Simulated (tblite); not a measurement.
Geometry relaxation of C₅H₁₁AsSi (part 1 of 3)

- system: C₅H₁₁AsSi
- method: GFN2-xTB geometry optimisation, gas phase (tblite 0.8.0)

It belongs to a series of runs on one base structure; here: constitutional isomer.

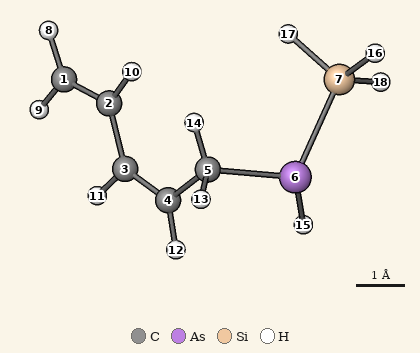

*The input geometry (ball-and-stick view, seen at a tilt; atoms are numbered from 1 in the order of the input).*

Bond lengths as drawn: As–C 1.96 Å, As–H 1.55 Å, As–Si 2.33 Å, C–C 1.29 to 1.50 Å, C–H 1.08 to 1.13 Å and H–Si 1.45 to 1.48 Å.

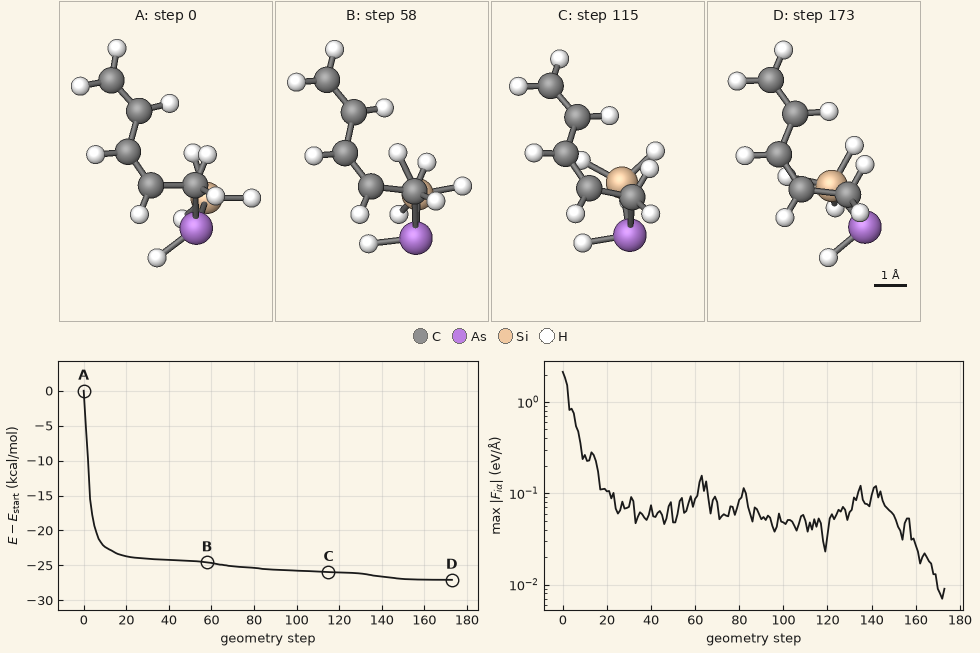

*Frames of the relaxation (ball-and-stick view, seen at a tilt) above the curves, on which the letters mark them (steps are counted from 0).*

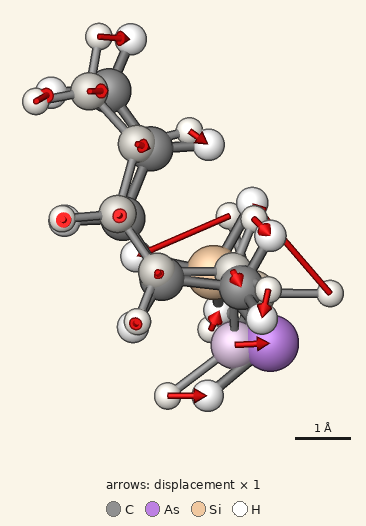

*Start (faint) and end (solid) with the displacements as red arrows, at true length (ball-and-stick view, seen at a tilt). The two geometries are laid on each other by the best rigid fit.*

After 173 geometry steps the energy has fallen by 27.1 kcal/mol. The largest force component goes from 2.1 to 0.009 eV/Å. H16 moves most after the best rigid fit: 2.33 Å. By element the largest moves are H 2.33 Å, Si 0.97 Å, As 0.66 Å, C 0.61 Å. Among the contacts that change: C3–C4 1.287 → 1.338 Å, C5–As6 1.963 → 2.010 Å, As6–H15 1.552 → 1.508 Å, C5–H13 1.129 → 1.096 Å. Among the angles that change: Si7–As6–H15 111.7° → 92.8°, C5–As6–H15 113.1° → 94.7°, C5–As6–Si7 112.0° → 99.6°. (Atoms are counted from 1 in the order of the input.)

The input that produced these results follows, with the program's output.

### Input
```
{"job": {"kind": "relax", "xc": "GFN2-xTB", "basis": "xTB"}, "charge": 0, "multiplicity": 1}
C     -2.499200     1.939200     0.004000
C     -1.695200     0.911700     0.057700
C     -1.637600     0.014000    -1.068900
C     -0.906100    -1.037600    -1.193800
C      0.011900    -1.470400    -0.094400
As     1.819000    -1.467000    -0.860100
Si     3.173900     0.161700     0.110200
H     -2.611800     2.673100     0.804600
H     -3.116600     2.094800    -0.891400
H     -1.113800     0.796900     0.972800
H     -2.302900     0.255200    -1.928900
H     -0.949100    -1.652400    -2.083700
H     -0.294700    -2.532100     0.139100
H     -0.082000    -0.934400     0.836000
H      1.825100    -1.371200    -2.409400
H      3.986000    -0.384900     1.218600
H      2.319800     1.225700     0.693500
H      4.064500     0.784100    -0.847200
```

The first line tells a small driver script what to run in tblite; the rest is the geometry in Å.

Launch command:
```bash
OMP_NUM_THREADS=1 python <driver script> task.json out
```

### Output
```
step      E/eV     max force
  0    -552.58802    3.068
  1    -552.80650    2.408
  2    -553.00853    1.840
  3    -553.26022    1.014
  4    -553.35758    0.899
  5    -553.42599    0.759
  6    -553.46901    0.598
  7    -553.50701    0.599
  8    -553.52741    0.434
  9    -553.54584    0.315
 10    -553.55740    0.275
 11    -553.56545    0.240
 12    -553.57289    0.237
 13    -553.57920    0.290
 14    -553.58699    0.275
 15    -553.59463    0.235
 16    -553.60079    0.176
 17    -553.60515    0.134
 18    -553.60881    0.156
 19    -553.61237    0.177
 20    -553.61561    0.146
 21    -553.61836    0.143
 22    -553.62067    0.113
 23    -553.62259    0.122
 24    -553.62409    0.086
 25    -553.62522    0.079
 26    -553.62626    0.067
 27    -553.62738    0.083
 28    -553.62855    0.070
 29    -553.62976    0.077
 30    -553.63101    0.086
 31    -553.63215    0.097
 32    -553.63302    0.083
 33    -553.63362    0.051
 34    -553.63416    0.059
 35    -553.63482    0.068
 36    -553.63556    0.072
 37    -553.63625    0.077
 38    -553.63685    0.063
 39    -553.63739    0.068
 40    -553.63793    0.083
 41    -553.63849    0.071
 42    -553.63907    0.079
 43    -553.63967    0.063
 44    -553.64029    0.064
 45    -553.64089    0.063
 46    -553.64148    0.051
 47    -553.64215    0.062
 48    -553.64298    0.090
 49    -553.64383    0.087
 50    -553.64447    0.068
 51    -553.64497    0.055
 52    -553.64555    0.062
 53    -553.64629    0.093
 54    -553.64734    0.097
 55    -553.64866    0.093
 56    -553.65017    0.096
 57    -553.65181    0.111
 58    -553.65345    0.098
 59    -553.65504    0.082
 60    -553.65677    0.097
 61    -553.65905    0.106
 62    -553.66193    0.142
 63    -553.66489    0.156
 64    -553.66734    0.120
 65    -553.66780    0.157
 66    -553.67046    0.109
 67    -553.67170    0.076
 68    -553.67465    0.096
 69    -553.67606    0.108
 70    -553.67795    0.092
 71    -553.67938    0.067
 72    -553.68030    0.058
 73    -553.68109    0.060
 74    -553.68185    0.078
 75    -553.68252    0.077
 76    -553.68321    0.087
 77    -553.68405    0.086
 78    -553.68504    0.070
 79    -553.68613    0.081
 80    -553.68721    0.095
 81    -553.68837    0.114
 82    -553.68973    0.121
 83    -553.69201    0.102
 84    -553.69386    0.091
 85    -553.69488    0.076
 86    -553.69602    0.068
 87    -553.69686    0.084
 88    -553.69771    0.068
 89    -553.69831    0.076
 90    -553.69881    0.066
 91    -553.69930    0.058
 92    -553.70015    0.057
 93    -553.70088    0.059
 94    -553.70149    0.057
 95    -553.70191    0.050
 96    -553.70228    0.049
 97    -553.70273    0.051
 98    -553.70332    0.063
 99    -553.70417    0.051
100    -553.70492    0.052
101    -553.70538    0.047
102    -553.70575    0.051
103    -553.70610    0.052
104    -553.70648    0.050
105    -553.70702    0.047
106    -553.70760    0.054
107    -553.70830    0.062
108    -553.70899    0.061
109    -553.70971    0.062
110    -553.71045    0.061
111    -553.71122    0.051
112    -553.71186    0.062
113    -553.71237    0.044
114    -553.71286    0.056
115    -553.71352    0.051
116    -553.71408    0.068
117    -553.71446    0.050
118    -553.71468    0.031
119    -553.71491    0.028
120    -553.71526    0.044
121    -553.71578    0.069
122    -553.71631    0.065
123    -553.71674    0.053
124    -553.71719    0.063
125    -553.71777    0.070
126    -553.71848    0.069
127    -553.71924    0.085
128    -553.72008    0.080
129    -553.72103    0.068
130    -553.72228    0.069
131    -553.72371    0.090
132    -553.72549    0.109
133    -553.72741    0.116
134    -553.73007    0.133
135    -553.73202    0.149
136    -553.73505    0.121
137    -553.73673    0.098
138    -553.73864    0.100
139    -553.73985    0.080
140    -553.74125    0.100
141    -553.74285    0.121
142    -553.74427    0.127
143    -553.74603    0.097
144    -553.74697    0.136
145    -553.74900    0.096
146    -553.75043    0.081
147    -553.75258    0.074
148    -553.75356    0.076
149    -553.75511    0.078
150    -553.75630    0.079
151    -553.75717    0.061
152    -553.75772    0.060
153    -553.75815    0.049
154    -553.75859    0.039
155    -553.75905    0.060
156    -553.75950    0.061
157    -553.75987    0.055
158    -553.76015    0.039
159    -553.76043    0.044
160    -553.76068    0.037
161    -553.76085    0.023
162    -553.76097    0.018
163    -553.76107    0.020
164    -553.76117    0.022
165    -553.76128    0.023
166    -553.76137    0.020
167    -553.76145    0.019
168    -553.76151    0.015
169    -553.76155    0.014
170    -553.76157    0.011
171    -553.76159    0.011
172    -553.76161    0.010
173    -553.76163    0.009
```

### Trajectory as extended XYZ (Å, eV, eV/Å), 27 of the 174 frames kept, from step=0 to step=173
```
18
Properties=species:S:1:pos:R:3:forces:R:3 step=0 energy=-552.58802
C    -2.4992    1.9392    0.0040   -1.4290   1.6860  -0.2410
C    -1.6952    0.9117    0.0577    0.4450  -0.4090   0.3180
C    -1.6376    0.0140   -1.0689   -2.0210   2.1390  -0.8690
C    -0.9061   -1.0376   -1.1938    1.5590  -1.9330   0.7920
C     0.0119   -1.4704   -0.0944   -0.8660  -1.2130  -0.9970
As    1.8190   -1.4670   -0.8601    1.9330  -1.9930   0.4450
Si    3.1739    0.1617    0.1102   -0.8850   0.4890  -0.0590
H    -2.6118    2.6731    0.8046    0.0530  -0.3340  -0.3520
H    -3.1166    2.0948   -0.8914    0.2610   0.1080   0.5550
H    -1.1138    0.7969    0.9728    0.0440  -0.3190  -0.4620
H    -2.3029    0.2552   -1.9289    0.3590   0.1660   0.7560
H    -0.9491   -1.6524   -2.0837    0.1360  -0.1040   0.0620
H    -0.2947   -2.5321    0.1391    0.6300   0.5620  -0.1190
H    -0.0820   -0.9344    0.8360    0.1140   0.3790  -0.0090
H     1.8251   -1.3712   -2.4094   -0.5770   0.8370   0.5490
H     3.9860   -0.3849    1.2186   -0.1810  -0.0980  -0.1950
H     2.3198    1.2257    0.6935    0.1930  -0.0630   0.0170
H     4.0645    0.7841   -0.8472    0.2320   0.0990  -0.1910
18
Properties=species:S:1:pos:R:3:forces:R:3 step=7 energy=-553.50701
C    -2.5477    2.0017    0.0054   -0.1040   0.1450  -0.0240
C    -1.7337    0.9498    0.0311   -0.0780   0.1350  -0.0180
C    -1.6576    0.0412   -1.0834    0.3850  -0.4570  -0.0380
C    -0.8826   -1.0572   -1.1676   -0.1120   0.4760  -0.0100
C     0.0760   -1.5466   -0.1469   -0.2680  -0.2110   0.0580
As    1.9955   -1.7515   -0.8058   -0.1070   0.2370   0.1580
Si    3.1007    0.1568    0.0642   -0.3490   0.0720   0.0340
H    -2.6353    2.7104    0.8201    0.0230  -0.1910  -0.1950
H    -3.1601    2.1736   -0.8737    0.0570   0.1130   0.2550
H    -1.1145    0.7534    0.8922    0.0190   0.0610   0.0810
H    -2.3134    0.3067   -1.9057    0.0880  -0.1870  -0.0250
H    -0.9394   -1.6610   -2.0617   -0.0220  -0.0720  -0.1510
H    -0.2207   -2.5736    0.1429    0.0980   0.2250  -0.0800
H    -0.0093   -0.9307    0.7494    0.3740  -0.0760   0.0360
H     1.7448   -1.2220   -2.2007   -0.0100   0.1580   0.1480
H     3.9221   -0.3803    1.1535    0.0560  -0.0660   0.1180
H     2.3080    1.2504    0.7013    0.0760  -0.3230  -0.2800
H     4.0584    0.7854   -0.8557   -0.1270  -0.0410  -0.0690
18
Properties=species:S:1:pos:R:3:forces:R:3 step=13 energy=-553.57920
C    -2.5517    2.0084   -0.0011   -0.0310   0.0570   0.0130
C    -1.7332    0.9594    0.0201   -0.0470   0.0880  -0.0450
C    -1.6341    0.0398   -1.0860    0.0510  -0.1260  -0.0660
C    -0.8613   -1.0490   -1.1767    0.0350   0.0370   0.1510
C     0.0774   -1.5551   -0.1478    0.1470  -0.1130   0.0720
As    1.9904   -1.7508   -0.7764   -0.0560  -0.0430  -0.2810
Si    3.0739    0.1314    0.0653   -0.0230   0.0090   0.0680
H    -2.6334    2.7000    0.8196    0.0390  -0.0360   0.0500
H    -3.1810    2.2215   -0.8513    0.0430  -0.0440  -0.0070
H    -1.1213    0.7747    0.8912    0.0270   0.0200   0.0170
H    -2.2893    0.2636   -1.9164   -0.0310   0.0440  -0.0800
H    -0.9355   -1.6595   -2.0731    0.0670   0.0320   0.0630
H    -0.2168   -2.5758    0.1358   -0.0460   0.0770   0.0090
H     0.0842   -0.9473    0.7566   -0.0940   0.0030   0.0240
H     1.7322   -1.1471   -2.1357    0.0520   0.0410   0.0450
H     3.9083   -0.3852    1.1574    0.0460  -0.0080   0.1050
H     2.2783    1.2142    0.6505   -0.1480  -0.0050  -0.0280
H     4.0040    0.7632   -0.8730   -0.0320  -0.0360  -0.1090
18
Properties=species:S:1:pos:R:3:forces:R:3 step=20 energy=-553.61561
C    -2.5526    2.0202   -0.0024   -0.0230   0.0170  -0.0070
C    -1.7324    0.9750    0.0004    0.0530  -0.0370   0.0700
C    -1.6157    0.0389   -1.0892    0.0300   0.0590  -0.0470
C    -0.8257   -1.0372   -1.1495   -0.0550  -0.1050  -0.0020
C     0.1050   -1.5640   -0.1262    0.0290   0.0260   0.0370
As    1.9892   -1.7693   -0.8329   -0.0170   0.0050  -0.0060
Si    3.0496    0.0977    0.0845    0.0700  -0.0670  -0.0260
H    -2.6194    2.6845    0.8411   -0.0160   0.0430  -0.0090
H    -3.1844    2.2425   -0.8448   -0.0360   0.0120  -0.0370
H    -1.1207    0.8000    0.8717    0.0970  -0.0440   0.0820
H    -2.2563    0.2430   -1.9376   -0.0100   0.0420  -0.0360
H    -0.8849   -1.6532   -2.0400    0.0240  -0.0330  -0.0770
H    -0.2251   -2.5721    0.1538    0.0460  -0.0200   0.0000
H     0.1150   -0.9621    0.7803    0.0100   0.0600   0.0650
H     1.7323   -1.0443   -2.1253   -0.0340   0.0200  -0.0210
H     3.9023   -0.3727    1.1970   -0.0960   0.0860  -0.0690
H     2.1836    1.1655    0.5965   -0.0600  -0.0290   0.0250
H     3.9316    0.7139   -0.9183   -0.0150  -0.0350   0.0580
18
Properties=species:S:1:pos:R:3:forces:R:3 step=27 energy=-553.62738
C    -2.5444    2.0160   -0.0001    0.0070   0.0200  -0.0090
C    -1.7157    0.9755    0.0051    0.0250  -0.0270   0.0130
C    -1.5969    0.0441   -1.0933   -0.0280   0.0360   0.0270
C    -0.8274   -1.0485   -1.1404    0.0500   0.0080  -0.0280
C     0.1094   -1.5597   -0.1120    0.0140  -0.0080  -0.0310
As    1.9751   -1.7744   -0.8654    0.0080   0.0160   0.0530
Si    3.0272    0.0785    0.0748    0.0810  -0.0160   0.0030
H    -2.6222    2.6914    0.8345    0.0290  -0.0140   0.0230
H    -3.1796    2.2379   -0.8420    0.0120  -0.0470  -0.0320
H    -1.0975    0.7965    0.8753   -0.0020   0.0120  -0.0060
H    -2.2319    0.2623   -1.9447    0.0410   0.0020   0.0090
H    -0.8594   -1.6590   -2.0396   -0.0460   0.0030   0.0230
H    -0.2003   -2.5718    0.1726   -0.0250  -0.0240   0.0430
H     0.1246   -0.9512    0.7935    0.0190  -0.0040  -0.0460
H     1.7125   -1.0024   -2.1285   -0.0540   0.0120  -0.0390
H     3.8734   -0.3391    1.2069   -0.0590  -0.0020  -0.0300
H     2.1276    1.1192    0.5822   -0.0580   0.0200  -0.0090
H     3.9169    0.6913   -0.9200   -0.0130   0.0140   0.0370
```

The GFN2-xTB geometry optimisation behind this (18 atoms in its input) needed 2.4 s on one thread of Arm Neoverse N1, with a peak memory of 0.18 GiB. The host was shared with other jobs, which can slow a run.
